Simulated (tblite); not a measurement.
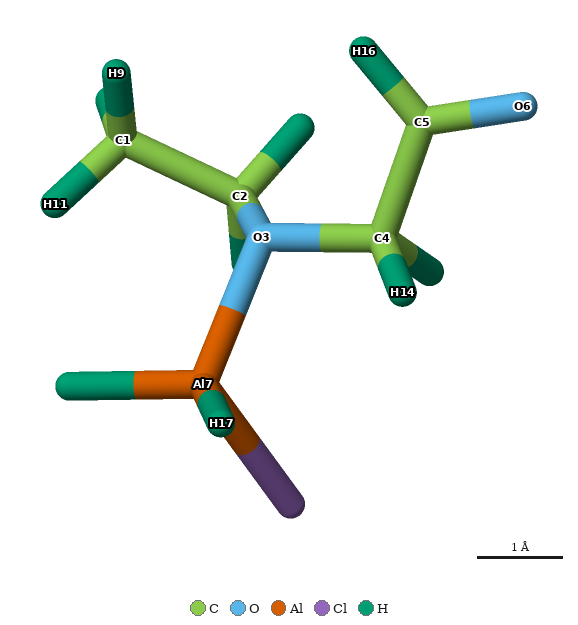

**Figure 1.** The starting structure (stick view, seen at a tilt; atoms are numbered from 1 in the order of the input). Sticks mark near contacts. Bond lengths as drawn: Al–Cl 2.20 Å, Al–H 1.60 Å, Al–O 1.88 Å, C–C 1.50 to 1.53 Å, C–H 1.09 to 1.12 Å and C–O 1.22 to 1.45 Å.

## C$_{4}$H$_{10}$AlClO$_{2}$: geometry relaxation (part 1 of 2)

C$_{4}$H$_{10}$AlClO$_{2}$, SMILES CC[O+](CC=O)[AlH2-][Cl], computed with GFN2-xTB geometry optimisation, gas phase (tblite 0.8.0).

**Log**
```
step      E/eV     max force
  0    -747.33864    2.765
  1    -747.55805    3.421
  2    -747.81817    1.164
  3    -747.91127    0.571
  4    -747.94621    0.406
  5    -747.97101    0.333
  6    -747.98411    0.297
  7    -747.99420    0.223
  8    -748.00216    0.244
  9    -748.00766    0.187
 10    -748.01188    0.174
 11    -748.01730    0.223
 12    -748.02629    0.263
 13    -748.03854    0.345
 14    -748.04918    0.282
 15    -748.05547    0.165
 16    -748.05817    0.114
 17    -748.06055    0.178
 18    -748.06460    0.235
 19    -748.06867    0.199
 20    -748.07189    0.113
 21    -748.07382    0.109
 22    -748.07521    0.106
 23    -748.07634    0.109
 24    -748.07744    0.074
 25    -748.07863    0.084
 26    -748.08007    0.114
 27    -748.08181    0.120
 28    -748.08385    0.124
 29    -748.08604    0.130
 30    -748.08832    0.124
 31    -748.09071    0.131
 32    -748.09303    0.128
 33    -748.09497    0.098
 34    -748.09651    0.074
 35    -748.09779    0.082
 36    -748.09899    0.092
 37    -748.10016    0.078
 38    -748.10128    0.081
 39    -748.10240    0.077
 40    -748.10366    0.089
 41    -748.10515    0.107
 42    -748.10683    0.110
 43    -748.10855    0.101
 44    -748.11011    0.094
 45    -748.11136    0.117
 46    -748.11224    0.095
 47    -748.11331    0.089
 48    -748.11448    0.106
 49    -748.11612    0.120
 50    -748.11758    0.131
 51    -748.11910    0.105
 52    -748.11994    0.060
 53    -748.12038    0.042
 54    -748.12066    0.048
 55    -748.12093    0.067
 56    -748.12126    0.057
 57    -748.12205    0.049
 58    -748.12255    0.061
 59    -748.12342    0.078
 60    -748.12416    0.090
 61    -748.12500    0.091
 62    -748.12588    0.078
 63    -748.12692    0.065
 64    -748.12788    0.061
 65    -748.12866    0.075
 66    -748.12929    0.073
 67    -748.12988    0.066
 68    -748.13047    0.069
 69    -748.13108    0.053
 70    -748.13171    0.101
 71    -748.13236    0.079
 72    -748.13274    0.047
 73    -748.13330    0.034
 74    -748.13353    0.038
 75    -748.13378    0.038
 76    -748.13404    0.036
 77    -748.13439    0.039
 78    -748.13483    0.052
 79    -748.13540    0.072
 80    -748.13619    0.069
 81    -748.13712    0.073
 82    -748.13828    0.080
 83    -748.13915    0.072
 84    -748.14058    0.094
 85    -748.14159    0.068
 86    -748.14288    0.085
 87    -748.14370    0.084
 88    -748.14552    0.140
 89    -748.14759    0.136
 90    -748.15059    0.154
 91    -748.15351    0.185
 92    -748.15632    0.162
 93    -748.15921    0.162
 94    -748.16264    0.131
 95    -748.16905    0.181
 96    -748.17311    0.176
 97    -748.17697    0.278
 98    -748.17861    0.192
 99    -748.18221    0.164
100    -748.18544    0.119
101    -748.18938    0.117
102    -748.19435    0.143
103    -748.19945    0.150
104    -748.20403    0.203
105    -748.20787    0.227
106    -748.21281    0.245
107    -748.21826    0.212
108    -748.22552    0.153
109    -748.23111    0.156
110    -748.23795    0.170
111    -748.24505    0.191
112    -748.25126    0.195
113    -748.25299    0.228
114    -748.25829    0.132
115    -748.26122    0.142
116    -748.26491    0.124
117    -748.26913    0.138
118    -748.27346    0.134
119    -748.27774    0.200
120    -748.28099    0.263
121    -748.28447    0.089
122    -748.28649    0.090
123    -748.28782    0.092
124    -748.28911    0.093
125    -748.29061    0.061
126    -748.29109    0.054
127    -748.29142    0.042
128    -748.29167    0.031
129    -748.29189    0.034
130    -748.29216    0.058
131    -748.29258    0.075
132    -748.29314    0.074
133    -748.29369    0.097
134    -748.29417    0.058
135    -748.29464    0.070
136    -748.29521    0.071
137    -748.29575    0.052
138    -748.29617    0.050
139    -748.29652    0.051
140    -748.29695    0.067
141    -748.29750    0.081
142    -748.29807    0.071
143    -748.29852    0.046
144    -748.29884    0.034
145    -748.29913    0.038
146    -748.29948    0.051
147    -748.29990    0.050
148    -748.30035    0.058
149    -748.30069    0.057
150    -748.30105    0.043
151    -748.30138    0.042
152    -748.30167    0.045
153    -748.30192    0.034
154    -748.30212    0.033
155    -748.30227    0.029
156    -748.30239    0.031
157    -748.30253    0.031
158    -748.30268    0.031
159    -748.30285    0.029
160    -748.30300    0.028
161    -748.30315    0.034
162    -748.30333    0.036
163    -748.30357    0.038
164    -748.30386    0.043
165    -748.30415    0.035
166    -748.30441    0.040
167    -748.30471    0.037
168    -748.30504    0.041
169    -748.30543    0.046
170    -748.30602    0.062
171    -748.30683    0.071
172    -748.30792    0.064
173    -748.30914    0.085
174    -748.30886    0.116
175    -748.31085    0.124
176    -748.31177    0.063
177    -748.31255    0.061
178    -748.31438    0.072
179    -748.31522    0.073
180    -748.31682    0.081
181    -748.31823    0.091
182    -748.31905    0.089
183    -748.32005    0.124
184    -748.32110    0.101
185    -748.32266    0.098
186    -748.32396    0.077
187    -748.32522    0.076
188    -748.32701    0.100
189    -748.32848    0.075
190    -748.32982    0.103
191    -748.33086    0.083
192    -748.33192    0.076
193    -748.33297    0.073
194    -748.33393    0.062
195    -748.33474    0.073
196    -748.33542    0.077
197    -748.33591    0.073
198    -748.33683    0.068
199    -748.33785    0.082
200    -748.33892    0.091
201    -748.33979    0.079
202    -748.34039    0.066
203    -748.34082    0.060
204    -748.34128    0.041
205    -748.34170    0.042
206    -748.34197    0.043
207    -748.34219    0.046
208    -748.34239    0.040
209    -748.34259    0.034
210    -748.34279    0.034
211    -748.34302    0.045
212    -748.34330    0.053
213    -748.34364    0.050
214    -748.34398    0.036
215    -748.34428    0.032
216    -748.34457    0.036
217    -748.34492    0.045
218    -748.34542    0.051
219    -748.34605    0.062
220    -748.34677    0.064
221    -748.34748    0.055
222    -748.34812    0.058
223    -748.34859    0.061
224    -748.34894    0.047
225    -748.34923    0.041
226    -748.34947    0.031
227    -748.34963    0.023
228    -748.34973    0.023
229    -748.34980    0.020
230    -748.34987    0.020
231    -748.34994    0.019
232    -748.35000    0.016
233    -748.35007    0.018
234    -748.35013    0.019
235    -748.35017    0.017
236    -748.35020    0.012
237    -748.35022    0.009
238    -748.35024    0.008
239    -748.35025    0.008
240    -748.35026    0.007
241    -748.35026    0.006
242    -748.35027    0.005
243    -748.35027    0.003
244    -748.35028    0.003
```

**Trajectory as extended XYZ (Å, eV, eV/Å), 12 frames, from step=0 to step=244**
```
18
Properties=species:S:1:pos:R:3:forces:R:3 step=0 energy=-747.33864
C    -1.9588    0.1777    0.9860   -0.7000  -0.1050   0.3360
C    -0.9718    0.3863   -0.1600   -0.7590   0.5380   0.5480
O     0.3115   -0.1892    0.1956   -0.4110   0.6570  -1.2230
C     1.3500    0.5063   -0.5017    0.2740  -0.2590   0.6500
C     1.6752    1.7920    0.2034    1.7980   1.5230  -1.4470
O     2.5237    2.5345   -0.2682   -1.1270  -0.7680   0.8390
Al    0.3581   -2.0184   -0.2529    0.0050  -2.5370  -1.0740
Cl    0.2022   -2.2818   -2.4363    0.0770   0.5580   1.4230
H    -1.5476    0.5868    1.9333   -0.2780  -0.3160  -0.6230
H    -2.9181    0.7104    0.7555    0.8800  -0.4300   0.1970
H    -2.1993   -0.8973    1.1243    0.2900   0.6500  -0.0600
H    -1.3884   -0.0304   -1.0978    0.3730  -0.1400   0.2680
H    -0.9069    1.4860   -0.2911    0.4440  -0.4010  -0.0540
H     2.3031   -0.0883   -0.4834   -0.7230   0.0200  -0.0410
H     1.0906    0.7026   -1.5598    0.1180  -0.1740   0.2880
H     1.1558    2.0791    1.1190   -0.2410  -0.3000   0.2250
H     1.7441   -2.6361    0.2528   -0.1630   0.7760  -0.1020
H    -0.8321   -2.8138    0.4697    0.1440   0.7090  -0.1490
18
Properties=species:S:1:pos:R:3:forces:R:3 step=22 energy=-748.07521
C    -1.9419    0.1858    0.9929   -0.0120  -0.0050   0.0330
C    -1.0380    0.4423   -0.1987    0.0040   0.0160   0.0150
O     0.2229   -0.2106    0.0069    0.0260  -0.0180  -0.0820
C     1.3459    0.4571   -0.5306    0.0000   0.0120  -0.0030
C     1.6759    1.7369    0.1926    0.0020   0.0000  -0.0150
O     2.4470    2.5589   -0.2059   -0.0240   0.0200   0.0260
Al    0.3734   -2.1638   -0.3074    0.0120  -0.0180   0.1040
Cl    0.2052   -2.2034   -2.3504    0.0140  -0.0660  -0.0320
H    -1.4973    0.5768    1.9049   -0.0050   0.0370  -0.0100
H    -2.9052    0.6617    0.8297    0.0240   0.0050   0.0190
H    -2.0895   -0.8833    1.1178   -0.0060   0.0020  -0.0200
H    -1.4975    0.0454   -1.1114    0.0110   0.0070  -0.0210
H    -0.8697    1.5160   -0.3258    0.0310   0.0220  -0.0140
H     2.1982   -0.2319   -0.4038   -0.0870   0.0110   0.0070
H     1.2398    0.6344   -1.6091   -0.0250   0.0340   0.0090
H     1.1409    1.8473    1.1553    0.0270  -0.0050   0.0340
H     1.7993   -2.2713    0.3110    0.0000  -0.0220  -0.0290
H    -0.8182   -2.6923    0.5205    0.0080  -0.0340  -0.0230
18
Properties=species:S:1:pos:R:3:forces:R:3 step=44 energy=-748.11011
C    -1.9068    0.2409    0.9872    0.0120   0.0010  -0.0520
C    -1.0630    0.4922   -0.2510    0.0290  -0.0050  -0.0120
O     0.1733   -0.2361   -0.1724   -0.0250  -0.0170   0.0050
C     1.3140    0.4753   -0.6033   -0.0470   0.0220   0.0230
C     1.6284    1.6648    0.2720    0.0600   0.0060   0.0240
O     2.2620    2.6143   -0.0840   -0.0170  -0.0120   0.0190
Al    0.4008   -2.2029   -0.2888    0.0450   0.0620  -0.0280
Cl    0.3022   -2.5071   -2.3170    0.0090   0.0040   0.0770
H    -1.4291    0.6385    1.8801    0.0220  -0.0300  -0.0470
H    -2.8735    0.7204    0.8627   -0.0140   0.0040   0.0230
H    -2.0521   -0.8287    1.1100   -0.0070   0.0010   0.0290
H    -1.6029    0.1640   -1.1478    0.0290   0.0060   0.0370
H    -0.8352    1.5591   -0.3451   -0.0120   0.0000  -0.0280
H     2.1483   -0.2395   -0.5160   -0.0120   0.0320  -0.0280
H     1.2364    0.7845   -1.6538   -0.0200  -0.0270   0.0150
H     1.2322    1.5767    1.3029   -0.0040  -0.0430  -0.0380
H     1.8139   -2.2004    0.3655    0.0460   0.0070  -0.0220
H    -0.7576   -2.7098    0.5871   -0.0930  -0.0100   0.0020
18
Properties=species:S:1:pos:R:3:forces:R:3 step=66 energy=-748.12929
C    -1.8692    0.2802    0.9664   -0.0140   0.0090  -0.0040
C    -1.1063    0.4951   -0.3285   -0.0040  -0.0360   0.0110
O     0.1301   -0.2339   -0.2976    0.0040  -0.0250  -0.0360
C     1.2632    0.5133   -0.6762    0.0090   0.0030  -0.0090
C     1.6319    1.5492    0.3621    0.0140   0.0110  -0.0100
O     2.1541    2.5966    0.1219    0.0220  -0.0060   0.0060
Al    0.4365   -2.1655   -0.2299   -0.0320  -0.0110   0.0340
Cl    0.4516   -2.6911   -2.2094    0.0170   0.0040  -0.0100
H    -1.2863    0.6268    1.8168   -0.0290   0.0100  -0.0170
H    -2.8110    0.8203    0.9336    0.0060   0.0290   0.0080
H    -2.0739   -0.7797    1.0926    0.0090   0.0260   0.0170
H    -1.6930    0.1303   -1.1780   -0.0110   0.0090   0.0050
H    -0.8837    1.5571   -0.4818   -0.0480  -0.0400   0.0380
H     2.0883   -0.2140   -0.7351    0.0110   0.0350   0.0150
H     1.1344    0.9719   -1.6642    0.0160   0.0030   0.0090
H     1.3725    1.2378    1.3924    0.0000  -0.0190  -0.0300
H     1.8209   -2.0628    0.4780    0.0240   0.0010   0.0040
H    -0.7689   -2.6253    0.6252    0.0070  -0.0020  -0.0320
```

Timing: the GFN2-xTB geometry optimisation behind this (18 atoms in its input) needed 1.2 s of wall time on one thread of AMD EPYC 9R45. The host was shared, so the time is rough.
